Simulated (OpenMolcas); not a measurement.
# NO2F (nitryl fluoride): a chain of runs

Wanted: a single-point energy (singlet NO2F, HF/6-31G), then the energy (singlet NO2F, CASSCF(10,10)/6-31G), then the energy (singlet NO2F, CASPT2(10,10)/6-31G), then a single-point energy (triplet NO2F, CASPT2(10,10)/6-31G) of FNO2. 

The calculation is run with OpenMolcas 26.06.

### 1 The structure to begin with

NO2F has 4 atoms, charge 0, and is taken as a singlet. SMILES: `O=[N+]([O-])F`. The shape is that of a GFN2-xTB optimisation.

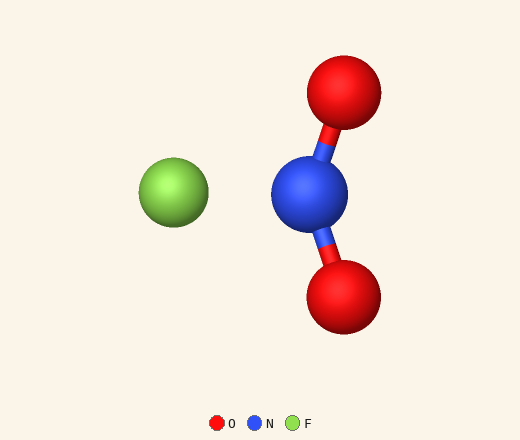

Viewed from a chosen angle; oxygen red, nitrogen blue, fluorine green.

### 2 A single-point energy at HF/6-31G (run 1)

struct.xyz reads:

```xyz
4

O      0.188740     0.465950     1.115660
N      0.109710    -0.098240     0.122020
O      0.475520    -1.064170    -0.373030
F     -0.773970     0.696460    -0.864650
```

step1.input reads:

```
>>> EXPORT MOLCAS_PRINT=2

&GATEWAY
  Coord
  struct.xyz
  Basis
  6-31G
  Group
  NoSym

&SEWARD

&SCF
  PrOrbitals
  0
```

The run is started by

```console
$ export MOLCAS_MEM=1860
$ pymolcas step1.input > step1.log
```

What it wrote:

```text
--- Start Module: gateway ---
[...]
--- Stop Module: gateway /rc=_RC_ALL_IS_WELL_ ---
--- Start Module: seward ---
[...]
      Basis functions           36
--- Stop Module: seward /rc=_RC_ALL_IS_WELL_ ---
[...]
--- Start Module: scf ---
[...]
       Convergence after  12 Iterations
[...]
::    Total SCF energy                               -303.2399363959
[...]
      Total spin, S                                     0.0000000000
[...]
      Total electronic charge=   32.000000
      Total            charge=   -0.000000
[...]
      Dipole Moment (debye):
      Origin of the operator (angstrom)=   -0.0391    0.0352   -0.0437
                   X=  5.7551E-01               Y= -5.1604E-01               Z=  6.4095E-01           Total=  1.0042E+00
      Quadrupole Moment (debye*angstrom):
[...]
--- Stop Module: scf /rc=_RC_ALL_IS_WELL_ ---
[...]
```

Wall time 2.7 s (1 thread of Arm Neoverse N1, shared host); peak memory 0.37 GiB.

### 3 The energy at CASSCF(10,10)/6-31G (run 2)

struct.xyz is that of step 2.

step2.input reads:

```
* FNO2 CASSCF

&GATEWAY
 Coord = struct.xyz
 Basis = 6-31G
 Group = NoSym

&SEWARD

&RASSCF
 FileOrb = $CurrDir/step1.ScfOrb
 Spin = 1
 Nactel = 10 0 0
 Inactive = 11
 Ras2 = 10
 OrbListing = Nothing
```

The run is started by

```console
$ export MOLCAS_MEM=1860
$ pymolcas step2.input > step2.log
```

What it wrote:

```text
--- Start Module: gateway ---
[...]
--- Stop Module: gateway /rc=_RC_ALL_IS_WELL_ ---
--- Start Module: seward ---
[...]
      Basis functions           36
--- Stop Module: seward /rc=_RC_ALL_IS_WELL_ ---
[...]
--- Start Module: rasscf ---
[...]
      Number of active orbitals                 10
[...]
      Spin quantum number                      0.0
[...]
      Active orbitals                           10
[...]
      Number of CSFs                         19404
[...]
      Number of root(s) required                 1
[...]
 ###    WARNING: Large orbital rotation.                                     ###
 ###############################################################################
      Molecular orbital  21 of symmetry 1 MO space 2  weight is    0.126440
[...]
 ###    WARNING: Large orbital rotation.                                     ###
 ###############################################################################
      Molecular orbital  31 of symmetry 1 MO space 3  weight is    0.280431
[...]
      Convergence after 18 iterations
[...]
      printout of CI-coefficients larger than  0.05 for root  1
      energy=    -303.426524
      conf/sym  1111111111     Coeff  Weight
             1  2222200000   0.94834 0.89934
            27  2222020000  -0.18461 0.03408
            60  22u2du0d00   0.06436 0.00414
           104  2220202000  -0.14873 0.02212
           262  22u2udd000  -0.05210 0.00271
           263  22u2ud0d00   0.07192 0.00517
      Natural orbitals and occupation numbers for root  1
      sym 1:   1.984875   1.982498   1.975468   1.936743   1.910870   0.093503   0.069458   0.018765   0.014889   0.012930
      ************************************************************************************************************************
      *                                                    Final results                                                     *
[...]
::    RASSCF root number  1 Total energy:   -303.42652378
[...]
      Total electronic charge=   32.000000
      Total            charge=   -0.000000
[...]
      Dipole Moment (debye):
      Origin of the operator (angstrom)=   -0.0391    0.0352   -0.0437
                   X=  4.6073E-01               Y= -4.1352E-01               Z=  5.1367E-01           Total=  8.0444E-01
      Quadrupole Moment (debye*angstrom):
[...]
--- Stop Module: rasscf /rc=_RC_ALL_IS_WELL_ ---
[...]
```

It took 9 s on 1 thread of Arm Neoverse N1, shared host; peak memory 0.37 GiB.

Run 3 isn't shown in full; the table further down has it.

### 4 The triplet: a single-point energy at CASPT2(10,10)/6-31G (ipea shift 0.25 Eh, pt2 variant SS) (run 4)

step4.input reads:

```
&GATEWAY
  Coord
  4
  angstrom
  O        0.188740       0.465950       1.115660
  N        0.109710      -0.098240       0.122020
  O        0.475520      -1.064170      -0.373030
  F       -0.773970       0.696460      -0.864650
  Basis=6-31G
  Group=NoSym

&SEWARD

&RASSCF
  FileOrb=$CurrDir/step2.RasOrb
  Spin=3
  Nactel=10 0 0
  Inactive=11
  Ras2=10
  OrbListing=Nothing

&CASPT2
  Imaginary=0.2
```

The run is started by

```console
$ export MOLCAS_MEM=1860
$ pymolcas step4.input > step4.log
```

What it wrote:

```text
--- Start Module: gateway ---
[...]
--- Stop Module: gateway /rc=_RC_ALL_IS_WELL_ ---
[...]
      Basis functions           36
[...]
--- Start Module: rasscf ---
[...]
      Number of active orbitals                 10
[...]
      Spin quantum number                      1.0
[...]
      Active orbitals                           10
[...]
      Number of CSFs                         29700
[...]
      Number of root(s) required                 1
[...]
      Convergence after 34 iterations
[...]
      printout of CI-coefficients larger than  0.05 for root  1
      energy=    -303.267106
      conf/sym  1111111111     Coeff  Weight
             1  2222uu0000  -0.97377 0.94823
           627  2220uu2000   0.15242 0.02323
           833  2202uu0200   0.05163 0.00267
      Natural orbitals and occupation numbers for root  1
      sym 1:   1.984767   1.985297   1.987334   1.939095   1.000457   1.000243   0.062644   0.011954   0.014757   0.013452
      ************************************************************************************************************************
      *                                                    Final results                                                     *
[...]
::    RASSCF root number  1 Total energy:   -303.26710601
[...]
      Total electronic charge=   32.000000
      Total            charge=   -0.000000
[...]
      Dipole Moment (debye):
      Origin of the operator (angstrom)=   -0.0391    0.0352   -0.0437
                   X=  8.3739E-01               Y= -7.4319E-01               Z=  9.5324E-01           Total=  1.4704E+00
      Quadrupole Moment (debye*angstrom):
[...]
--- Stop Module: rasscf /rc=_RC_ALL_IS_WELL_ ---
[...]
--- Start Module: caspt2 ---
[...]
      E2 (Variational):          -0.2984282746
      Total energy:            -303.5655342828
[...]
      Reference weight:           0.91592
[...]
::    CASPT2 Root  1     Total energy:   -303.56553428
[...]
--- Stop Module: caspt2 /rc=_RC_ALL_IS_WELL_ ---
[...]
```

Wall time 32 s (1 thread of Arm Neoverse N1, shared host); peak memory 0.37 GiB.

### 5 The series

| run | level | active rule | inactive | number of roots | partner | energy (Eh) | dipole moment (D) of the reference | wall time |
| --- | --- | --- | --- | --- | --- | --- | --- | --- |
| 1 | HF/6-31G | – | – | – | base | -303.239936 | 1.00 | 2.7 s |
| 2 | CASSCF(10,10)/6-31G | frontier window | 11 | 1 | base | -303.426524 | 0.80 | 9 s |
| 3 | CASPT2(10,10)/6-31G (ipea shift 0.25 Eh, pt2 variant SS) | frontier window | 11 | 1 | base | -303.765475 | 0.80 | 18 s |
| 4 | CASPT2(10,10)/6-31G (ipea shift 0.25 Eh, pt2 variant SS) | frontier window | 11 | 1 | triplet | -303.565534 | 1.47 | 32 s |

### 6 Summary of results

| quantity | value |
| --- | --- |
| triplet: total energy | -303.56553 Eh |
| triplet: dipole moment (CASSCF density) | 1.47 D |
| vertical energy of the triplet above the singlet | 5.441 eV |

**Reading.** At this shape the triplet lies 5.44 eV (125 kcal/mol) above the singlet. Below the HF energy at the same shape and in the same basis (6-31G): CASSCF(10,10) -186.6 mEh; CASPT2(10,10) -525.5 mEh. Active-space methods hold only the correlation inside their space unless a perturbation or CI step follows. All runs together took 62 s, the longest 32 s.
